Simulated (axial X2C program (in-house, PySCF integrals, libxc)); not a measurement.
Run report: ReBr⁺, relativistic diatomic calculation

- system: ReBr⁺, single determinant with M_S = 5/2 and |Λ| = 0.
- method: PBE0, spin-free X2C-1e, Re dyall-cv3z, Br dyall-cv3z (cores contracted) (axial X2C program (in-house, PySCF integrals, libxc))

## Input file
```
{"zs": [75, 35], "q": 1, "bas": ["dyall-cv3z", "dyall-cv3z"], "levels": ["PBE0", "HF", "LDA"], "cc": true, "r0": 2.45, "thr": -2.0, "nmax": 90, "npts": 10, "nst": 2, "ntry": 6}
```

The line is the task of a batch: nuclear charges, charge, bases, the levels to run, a first guess of the distance and further settings. This report covers PBE0 without spin-orbit coupling. The log is that of the reference distance 2.311 Å, started from orbitals converged before.

Hardware: 1 thread of Arm Neoverse V1, 24 GiB of memory available, shared host.

Launched within a batch (the task file carries these settings):
```bash
python <driver script> task.json out
```

## The program's output
```
spin-free X2C-1e  PBE0
basis functions 287  fitting functions 1468  grid points 5802
iter        total energy     max residual
   1     -19299.379319911     4.92e-05
   2     -19299.379319932     7.46e-05
   3     -19299.379319973     2.25e-05
   4     -19299.379319973     2.22e-05
   5     -19299.379319980     1.04e-05
converged
one-electron -27697.79065629  Coulomb 8226.43075050  exact exchange -105.60067312  xc functional -323.49627402  nuclear repulsion 601.07753296
```

## The points of the curve

| R (Å) | E (hartree) | dipole (D; origin at the first atom, positive when the second is positive) | highest filled (eV) | lowest empty (eV) |
| --- | --- | --- | --- | --- |
| 2.172 | −19299.372108 | 0.39 | −13.25 | −9.07 |
| 2.242 | −19299.377972 | 0.22 | −13.34 | −9.17 |
| 2.311 | −19299.379320 | 0.05 | −13.41 | −9.38 |
| 2.392 | −19299.376781 | −0.14 | −13.45 | −9.62 |
| 2.473 | −19299.371184 | −0.31 | −13.45 | −9.84 |

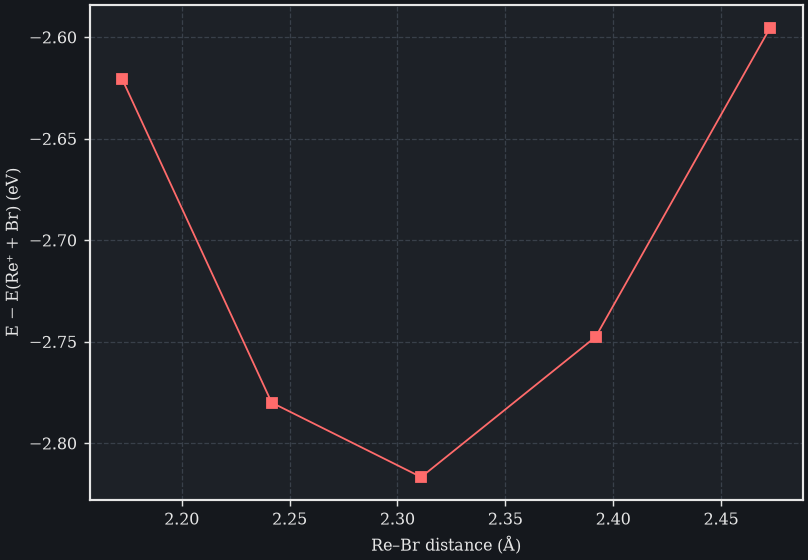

*Energy at 5 bond lengths, for one set of occupations held fixed; the line joins the points.*

A polynomial of degree 3 through 5 points gives rₑ = 2.301 Å, ωₑ = 308.7 cm⁻¹ and Bₑ = 0.05737 cm⁻¹. The minimum lies 2.82 eV below Re⁺ + Br, each computed as one determinant at the same level.

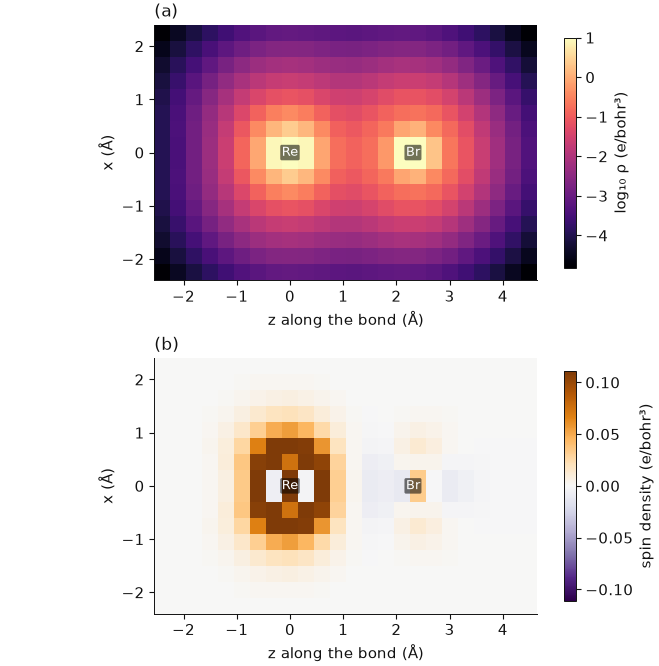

*(a) electron density on a logarithmic scale; (b) spin density, in a plane that holds the axis, at 2.31 Å, on points 0.3 Å apart (one half computed, the other mirrored); the structure near the nuclei is finer than these points.*

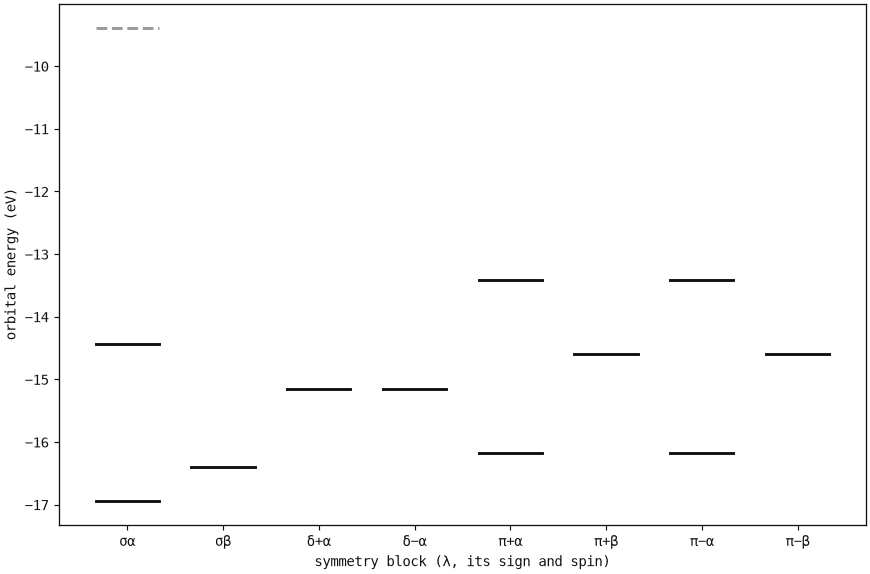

*Orbital energies near the frontier at 2.31 Å, filled (solid) and empty (dashed); a label such as π−α means λ = −1 and α spin.*

The highest filled orbital (π−α; 53 % Br p, 35 % Re d) lies at −13.41 eV, the lowest empty one (σα; 34 % Re p, 27 % Re s) at −9.38 eV.

## Results in brief

```
                    quantity                 value
                     outcome             converged
              bond length rₑ               2.301 Å
                          ωₑ            308.7 cm⁻¹
       energy at the minimum  −19299.37935 hartree
   depth below the fragments               2.82 eV
largest ⟨S²⟩ along the curve                  8.79
                   wall time                  17 s
                 peak memory              0.98 GiB
```

## Notes

Caveats: 5 of the 10 points asked for were kept.
